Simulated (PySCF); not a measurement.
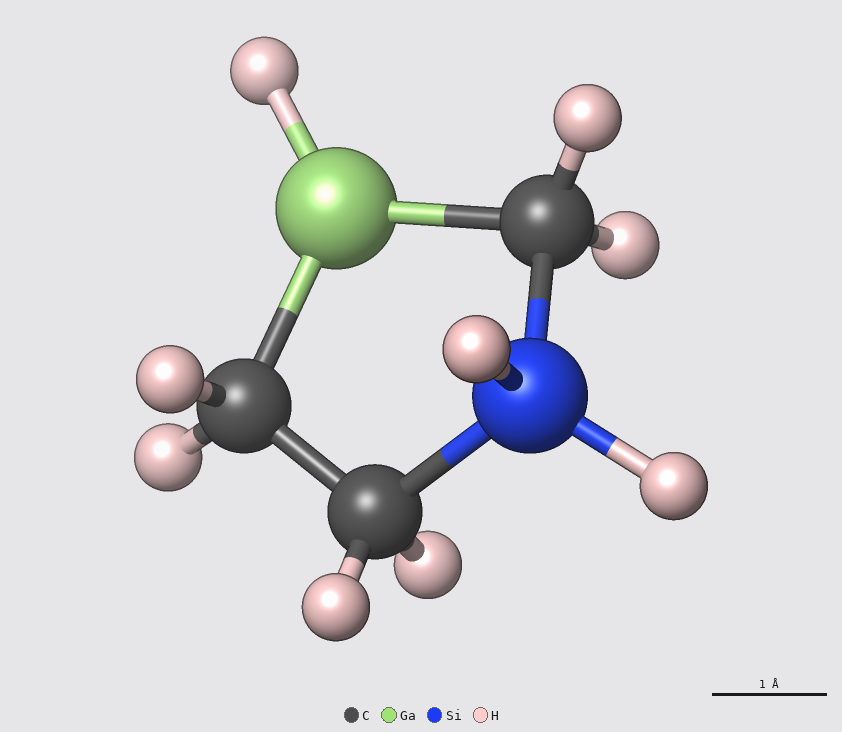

Rendered structure (ball-and-stick style).

Computed geometry: PBE0-D3(BJ)/def2-SVP optimisation. No frequency run is at hand to confirm it as a minimum.

Identify the structure.

It has 14 atoms: 3 carbon, 9 hydrogen, 1 gallium and 1 silicon (C3H9GaSi). SMILES: `C1[CH2][GaH][CH2][SiH2]1`. Among its groups: Si–H bond. This geometry has C1 symmetry. Coordination: 3 C tetrahedral; 1 Ga trigonal planar; 1 Si tetrahedral.

The parts below concern this one geometry. Atoms keep their numbers from picture to picture.

## Geometry

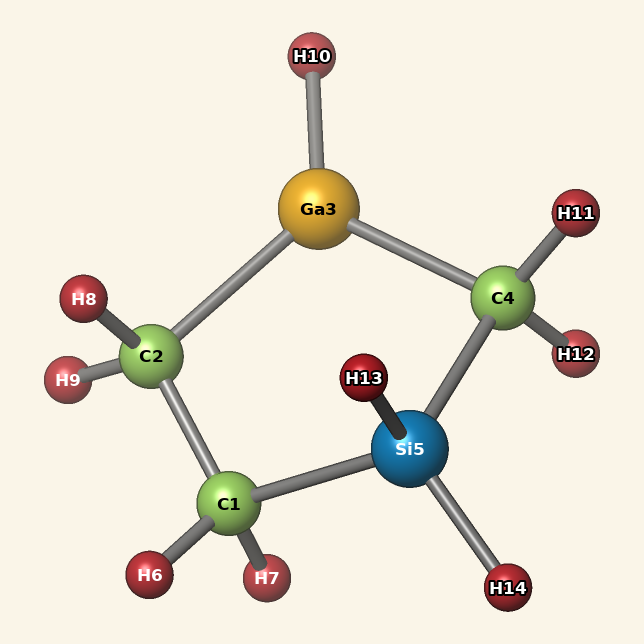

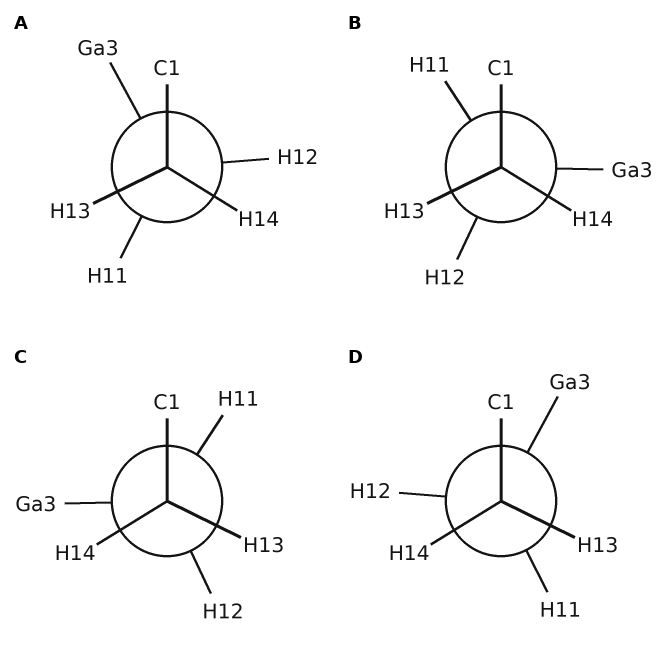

Distant atoms are faded towards the background colour. Bonds that would overlap in a projection are set slightly apart. No frequency run is at hand to confirm it as a minimum.

Question: Which Newman projection shows the view along Si5–C4, with Si5 in front?

Answer: D. The torsion angle C1–Si5–C4–Ga3 is 29°, synperiplanar.

## Electronic properties

No frequency run is at hand to confirm it as a minimum. Properties computed with LDA/pcSseg-1, gas phase (PySCF 2.14.0).

What does the calculation give?

- dipole moment: 0.72 D
- HOMO energy (Kohn–Sham orbital): −6.23 eV
- LUMO energy (Kohn–Sham orbital): −2.31 eV
- HOMO–LUMO gap: 3.92 eV

## NMR shielding

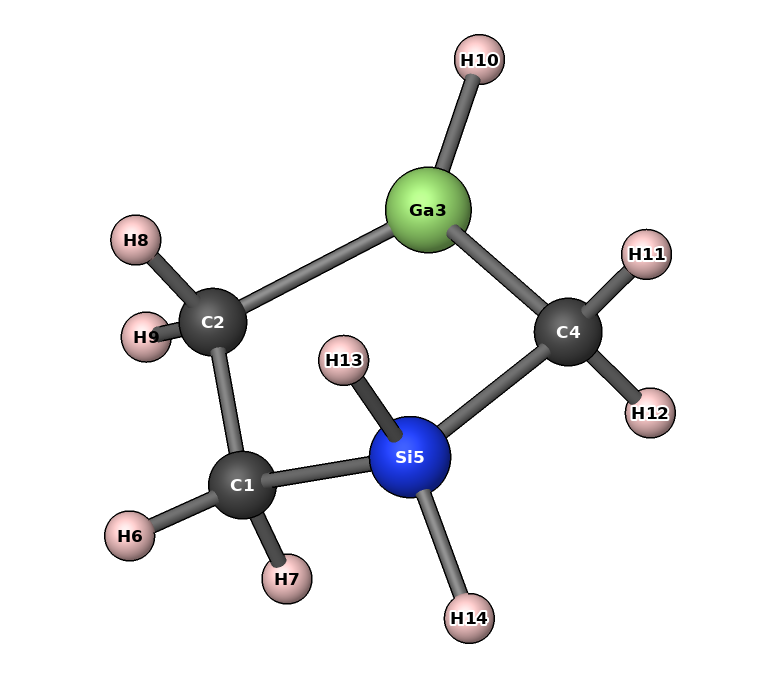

The questions are on isotropic NMR shieldings of the C atoms. No frequency run is at hand to confirm it as a minimum. Method: GIAO B97-D/pcSseg-1 NMR shielding, non-relativistic, gas phase (PySCF 2.14.0).

Give the isotropic NMR shieldings of the C atoms atom by atom.

| atom | σ (ppm) |
| --- | --- |
| C1 | 168.0 |
| C2 | 159.2 |
| C4 | 183.7 |

## Ring current

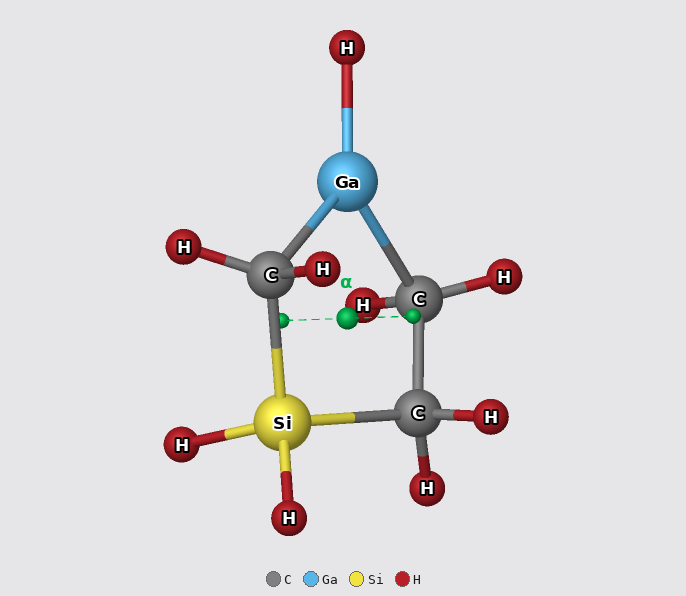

The small points mark where nucleus-independent chemical shifts (NICS) were computed: at the centre of each lettered ring and 1 Å above and below it. No frequency run is at hand to confirm it as a minimum. Level of theory: GIAO LDA/pcSseg-1 NMR shielding, non-relativistic, gas phase (PySCF 2.14.0).

Give NICS(0), NICS(1) and the out-of-plane component NICS(1)zz for each ring (means of the two sides).

```json
{"ring": "α", "members": "C3GaSi", "NICS(0)": "−1.9", "NICS(1)": "−2.8", "NICS(1)zz": "−1.6"}
```

Values in ppm.

Question: What do the values say about the ring currents?

Answer: Ring α: weak, as in a non-aromatic ring. NICS is one index among several.

Wall times with 14 atoms in the input: LDA/pcSseg-1 NMR shielding, 15 s; B97-D/pcSseg-1 NMR shielding, 17 s; PBE0-D3(BJ)/def2-SVP geometry optimisation, 66 s. They ran on one thread of Intel Xeon 6975P-C. This isn't a like-for-like benchmark. The hosts were shared, so the times are rough.
